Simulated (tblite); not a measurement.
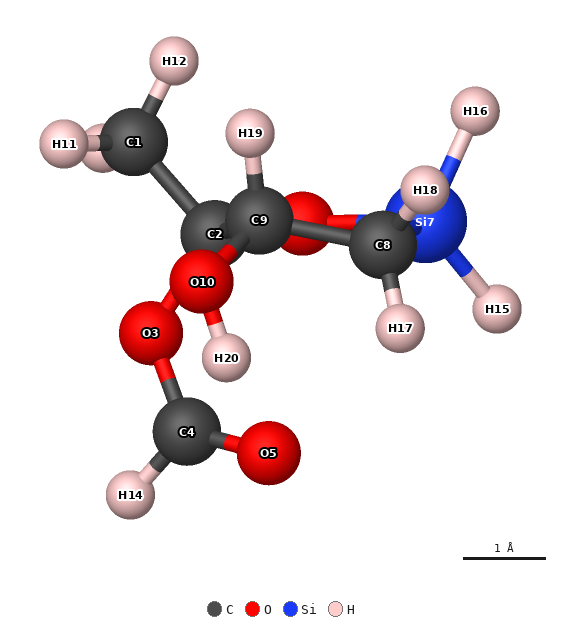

**Figure 1.** The starting structure (ball-and-stick view, seen at a tilt; atoms are numbered from 1 in the order of the input). Bond lengths as drawn: C–C 1.53 to 1.58 Å, C–H 1.09 to 1.11 Å, C–O 1.23 to 1.46 Å, C–Si 1.85 Å, H–O 0.98 Å, H–Si 1.48 to 1.49 Å and O–Si 1.67 Å.

Geometry relaxation, with input and output: C$_{5}$H$_{10}$O$_{4}$Si

The run: geometry relaxation of C$_{5}$H$_{10}$O$_{4}$Si. Method and program: GFN2-xTB geometry optimisation, gas phase (tblite 0.8.0).

### The program's output
```
step      E/eV     max force
  0    -921.13801    2.451
  1    -921.27914    2.748
  2    -921.35685    0.667
  3    -921.38273    0.458
  4    -921.40758    0.251
  5    -921.41462    0.247
  6    -921.43105    0.322
  7    -921.43996    0.282
  8    -921.44625    0.144
  9    -921.44887    0.115
 10    -921.45092    0.101
 11    -921.45288    0.124
 12    -921.45470    0.104
 13    -921.45589    0.078
 14    -921.45661    0.051
 15    -921.45719    0.064
 16    -921.45781    0.085
 17    -921.45851    0.097
 18    -921.45935    0.095
 19    -921.46033    0.078
 20    -921.46139    0.065
 21    -921.46240    0.075
 22    -921.46337    0.082
 23    -921.46450    0.083
 24    -921.46595    0.113
 25    -921.46753    0.104
 26    -921.46886    0.092
 27    -921.46994    0.085
 28    -921.47102    0.099
 29    -921.47224    0.104
 30    -921.47361    0.081
 31    -921.47500    0.084
 32    -921.47624    0.127
 33    -921.47699    0.210
 34    -921.47831    0.097
 35    -921.47945    0.114
 36    -921.48111    0.107
 37    -921.48256    0.118
 38    -921.48450    0.115
 39    -921.48601    0.090
 40    -921.48725    0.116
 41    -921.48780    0.197
 42    -921.48927    0.131
 43    -921.49031    0.100
 44    -921.49155    0.063
 45    -921.49203    0.059
 46    -921.49301    0.071
 47    -921.49402    0.079
 48    -921.49522    0.085
 49    -921.49608    0.072
 50    -921.49711    0.066
 51    -921.49826    0.076
 52    -921.49951    0.093
 53    -921.50066    0.108
 54    -921.50172    0.105
 55    -921.50274    0.095
 56    -921.50362    0.083
 57    -921.50429    0.060
 58    -921.50487    0.060
 59    -921.50550    0.053
 60    -921.50619    0.060
 61    -921.50684    0.074
 62    -921.50733    0.063
 63    -921.50771    0.043
 64    -921.50808    0.036
 65    -921.50808    0.036
 66    -921.50822    0.031
 67    -921.50843    0.027
 68    -921.50849    0.038
 69    -921.50862    0.025
 70    -921.50871    0.026
 71    -921.50877    0.020
 72    -921.50882    0.015
 73    -921.50887    0.017
 74    -921.50893    0.024
 75    -921.50901    0.024
 76    -921.50909    0.021
 77    -921.50916    0.017
 78    -921.50921    0.014
 79    -921.50924    0.014
 80    -921.50927    0.015
 81    -921.50930    0.014
 82    -921.50933    0.009
 83    -921.50934    0.008
 84    -921.50935    0.006
 85    -921.50936    0.005
 86    -921.50937    0.007
 87    -921.50938    0.008
 88    -921.50939    0.008
 89    -921.50940    0.009
 90    -921.50942    0.010
 91    -921.50944    0.010
 92    -921.50945    0.010
 93    -921.50947    0.009
 94    -921.50948    0.009
 95    -921.50950    0.010
 96    -921.50951    0.007
 97    -921.50952    0.007
 98    -921.50953    0.008
 99    -921.50954    0.007
100    -921.50955    0.007
101    -921.50956    0.006
102    -921.50957    0.006
103    -921.50957    0.007
104    -921.50958    0.006
105    -921.50959    0.007
106    -921.50960    0.006
107    -921.50960    0.005
108    -921.50961    0.005
109    -921.50961    0.005
110    -921.50962    0.006
111    -921.50963    0.005
112    -921.50963    0.007
113    -921.50964    0.006
114    -921.50965    0.007
115    -921.50966    0.008
116    -921.50967    0.007
117    -921.50968    0.008
118    -921.50969    0.008
119    -921.50970    0.007
120    -921.50971    0.007
121    -921.50972    0.007
122    -921.50973    0.007
123    -921.50974    0.009
124    -921.50974    0.007
125    -921.50975    0.006
126    -921.50976    0.006
127    -921.50976    0.007
128    -921.50977    0.009
129    -921.50978    0.007
130    -921.50980    0.008
131    -921.50981    0.008
132    -921.50982    0.009
133    -921.50983    0.011
134    -921.50985    0.009
135    -921.50986    0.009
136    -921.50988    0.009
137    -921.50989    0.009
138    -921.50991    0.017
139    -921.50992    0.010
140    -921.50994    0.007
141    -921.50995    0.005
142    -921.50995    0.005
143    -921.50996    0.005
144    -921.50996    0.004
```

### Trajectory as extended XYZ (Å, eV, eV/Å), 5 of the 12 frames kept, from step=0 to step=144
```
20
Properties=species:S:1:pos:R:3:forces:R:3 step=0 energy=-921.13801
C     0.4506    2.1076   -0.6008   -0.2600   0.7020  -0.1230
C     0.4424    0.6806   -0.0534   -0.0170   0.8200   0.6880
O     1.8244    0.2444   -0.2425   -0.7830  -0.8980   0.3840
C     2.1690   -1.0310   -0.0987   -1.5090  -1.0380   0.4130
O     1.4286   -1.9914    0.1051    1.5170   1.8840  -0.3940
O     0.1526    0.7961    1.3635   -0.2410  -1.2120  -1.6420
Si   -1.1087   -0.1940    1.8239    0.2040   0.5280   1.4710
C    -1.4155   -1.0561    0.2114   -0.5380  -0.2070  -0.4630
C    -0.6748   -0.1573   -0.7908   -0.0390  -0.8010  -0.2870
O    -0.2121   -0.8998   -1.9079    0.2280   0.2580   0.7340
H     0.6688    2.1184   -1.6725   -0.0470  -0.1530   0.2260
H    -0.5253    2.6012   -0.4323    0.4350  -0.4450  -0.0630
H     1.1985    2.7211   -0.0881   -0.0430  -0.3200  -0.0470
H     3.2669   -1.1251   -0.1948   -0.2170   0.0470  -0.0060
H    -0.6987   -1.1090    2.9139    0.0210   0.3490  -0.3380
H    -2.2687    0.6476    2.2229    0.4290  -0.1190  -0.1300
H    -1.0360   -2.0809    0.2093    0.1090   0.2070  -0.1070
H    -2.4879   -1.1252   -0.0401    0.4940   0.0360  -0.0570
H    -1.4247    0.5536   -1.1828    0.5240  -0.0540  -0.0030
H     0.2455   -1.6899   -1.5484   -0.2660   0.4150  -0.2560
20
Properties=species:S:1:pos:R:3:forces:R:3 step=39 energy=-921.48601
C     0.4275    2.1355   -0.6088    0.0060  -0.0250  -0.0520
C     0.3889    0.6998   -0.0960    0.0130  -0.0270  -0.0130
O     1.7119    0.1826   -0.3456    0.0380   0.0180   0.0240
C     2.0495   -1.0081    0.0946   -0.0130  -0.0200  -0.0200
O     1.3629   -1.8184    0.6477    0.0210  -0.0170   0.0110
O     0.1597    0.7035    1.2635   -0.0320   0.0400  -0.0160
Si   -1.0265   -0.2802    1.8315    0.0230  -0.0030   0.0170
C    -1.4306   -1.0566    0.1486   -0.0080   0.0080   0.0150
C    -0.7016   -0.1516   -0.8481   -0.0450  -0.0280  -0.0010
O    -0.1722   -0.8289   -1.9538    0.0230   0.0090   0.0210
H     0.5804    2.1319   -1.6822    0.0190  -0.0040  -0.0660
H    -0.5150    2.6194   -0.3695    0.0330   0.0180   0.0170
H     1.2454    2.6659   -0.1280   -0.0390  -0.0020   0.0130
H     3.1160   -1.1798   -0.1482   -0.0400   0.0310   0.0130
H    -0.4589   -1.1732    2.8216    0.0160  -0.0110   0.0180
H    -2.0845    0.6164    2.2962   -0.0040  -0.0420   0.0480
H    -1.0203   -2.0649    0.0833   -0.0710   0.0180   0.0010
H    -2.4927   -1.1110   -0.0799    0.0550  -0.0240  -0.0670
H    -1.4092    0.5630   -1.2793   -0.0020   0.0630   0.0280
H     0.2641   -1.6348   -1.6506    0.0070   0.0000   0.0100
20
Properties=species:S:1:pos:R:3:forces:R:3 step=78 energy=-921.50921
C     0.4471    2.1392   -0.6761   -0.0030  -0.0030   0.0010
C     0.3614    0.7295   -0.0990    0.0020  -0.0010  -0.0030
O     1.6904    0.1907   -0.2864    0.0050   0.0060   0.0110
C     2.0028   -0.9942    0.1779   -0.0020  -0.0020  -0.0020
O     1.2947   -1.7935    0.7217    0.0050   0.0030   0.0010
O     0.0741    0.7829    1.2461    0.0050  -0.0030  -0.0050
Si   -0.9684   -0.3495    1.8359    0.0000   0.0010   0.0030
C    -1.4447   -1.0464    0.1333   -0.0010   0.0070   0.0000
C    -0.7139   -0.1323   -0.8551    0.0000   0.0040   0.0020
O    -0.1642   -0.7994   -1.9569   -0.0070   0.0010   0.0040
H     0.6204    2.0781   -1.7466    0.0040   0.0020   0.0060
H    -0.4817    2.6644   -0.4753   -0.0050  -0.0060  -0.0050
H     1.2673    2.6714   -0.2022   -0.0010  -0.0080  -0.0030
H     3.0744   -1.1758   -0.0267   -0.0040   0.0020   0.0050
H    -0.2886   -1.2583    2.7398    0.0070  -0.0070  -0.0040
H    -2.0343    0.4329    2.4550   -0.0050   0.0030   0.0040
H    -1.0922   -2.0704    0.0162   -0.0010   0.0070  -0.0050
H    -2.5116   -1.0478   -0.0753   -0.0020  -0.0020   0.0090
H    -1.4221    0.5857   -1.2817    0.0030  -0.0040  -0.0130
H     0.2840   -1.5964   -1.6476    0.0000   0.0010  -0.0060
20
Properties=species:S:1:pos:R:3:forces:R:3 step=104 energy=-921.50958
C     0.4463    2.1384   -0.6791   -0.0020  -0.0030   0.0010
C     0.3602    0.7294   -0.1009    0.0000  -0.0010   0.0000
O     1.6910    0.1930   -0.2846   -0.0010  -0.0010  -0.0010
C     2.0042   -0.9907    0.1819   -0.0010   0.0010   0.0020
O     1.2943   -1.7925    0.7196    0.0010  -0.0010  -0.0040
O     0.0726    0.7832    1.2440    0.0030   0.0050   0.0000
Si   -0.9630   -0.3542    1.8367    0.0020   0.0000  -0.0040
C    -1.4515   -1.0408    0.1332    0.0040   0.0010  -0.0040
C    -0.7155   -0.1323   -0.8571    0.0000   0.0020   0.0010
O    -0.1658   -0.8050   -1.9555    0.0010   0.0010   0.0050
H     0.6389    2.0763   -1.7461    0.0000   0.0000   0.0030
H    -0.4894    2.6577   -0.4963    0.0000   0.0010   0.0000
H     1.2556    2.6757   -0.1925   -0.0030  -0.0010  -0.0010
H     3.0784   -1.1677   -0.0124   -0.0050  -0.0010  -0.0010
H    -0.2763   -1.2715    2.7270    0.0020  -0.0020   0.0020
H    -2.0213    0.4259    2.4713   -0.0040   0.0010   0.0010
H    -1.1088   -2.0673    0.0104   -0.0010  -0.0020   0.0020
H    -2.5196   -1.0328   -0.0693    0.0040   0.0030   0.0010
H    -1.4199    0.5855   -1.2902    0.0000   0.0000  -0.0040
H     0.2844   -1.5996   -1.6431    0.0000  -0.0020   0.0000
20
Properties=species:S:1:pos:R:3:forces:R:3 step=144 energy=-921.50996
C     0.4365    2.1437   -0.6736   -0.0010  -0.0020   0.0000
C     0.3630    0.7323   -0.0998   -0.0010  -0.0010   0.0000
O     1.6986    0.2085   -0.2788   -0.0010   0.0000  -0.0010
C     2.0074   -0.9853    0.1633    0.0000   0.0000   0.0020
O     1.2906   -1.7995    0.6735   -0.0010   0.0020   0.0010
O     0.0747    0.7827    1.2456   -0.0010   0.0000  -0.0010
Si   -0.9593   -0.3554    1.8373    0.0020   0.0010   0.0020
C    -1.4644   -1.0250    0.1322   -0.0010   0.0000   0.0030
C    -0.7028   -0.1402   -0.8608    0.0010   0.0000   0.0010
O    -0.1329   -0.8412   -1.9308    0.0010   0.0010  -0.0010
H     0.6480    2.0876   -1.7373    0.0000   0.0010   0.0010
H    -0.5099    2.6485   -0.5053    0.0000  -0.0020   0.0010
H     1.2289    2.6920   -0.1716    0.0000  -0.0020  -0.0030
H     3.0835   -1.1583   -0.0212    0.0020   0.0010  -0.0010
H    -0.2678   -1.2862    2.7109    0.0000   0.0000  -0.0020
H    -2.0068    0.4235    2.4910    0.0010  -0.0030  -0.0020
H    -1.1544   -2.0618    0.0089    0.0010   0.0000  -0.0020
H    -2.5321   -0.9845   -0.0679   -0.0020   0.0030  -0.0020
H    -1.3931    0.5708   -1.3268    0.0020   0.0010   0.0020
H     0.2871   -1.6416   -1.5917   -0.0010   0.0000   0.0010
```

This output came from the following input.

### Input file
```
{"job": {"xc": "GFN2-xTB", "basis": "xTB", "kind": "relax"}, "charge": 0, "multiplicity": 1}
C      0.450600     2.107600    -0.600800
C      0.442400     0.680600    -0.053400
O      1.824400     0.244400    -0.242500
C      2.169000    -1.031000    -0.098700
O      1.428600    -1.991400     0.105100
O      0.152600     0.796100     1.363500
Si    -1.108700    -0.194000     1.823900
C     -1.415500    -1.056100     0.211400
C     -0.674800    -0.157300    -0.790800
O     -0.212100    -0.899800    -1.907900
H      0.668800     2.118400    -1.672500
H     -0.525300     2.601200    -0.432300
H      1.198500     2.721100    -0.088100
H      3.266900    -1.125100    -0.194800
H     -0.698700    -1.109000     2.913900
H     -2.268700     0.647600     2.222900
H     -1.036000    -2.080900     0.209300
H     -2.487900    -1.125200    -0.040100
H     -1.424700     0.553600    -1.182800
H      0.245500    -1.689900    -1.548400
```

The first line tells a small driver script what to run in tblite; the rest is the geometry in Å.

Command:
```bash
OMP_NUM_THREADS=1 python <driver script> task.json out
```

### Results in brief

```csv
quantity,value
outcome,converged
total energy,−921.5100 eV
hardware,"1 CPU thread, shared host"
wall time,1.2 s
peak memory,0.97 GiB
```

Hardware used: one thread of Arm Neoverse V1. The machine was shared with other jobs.
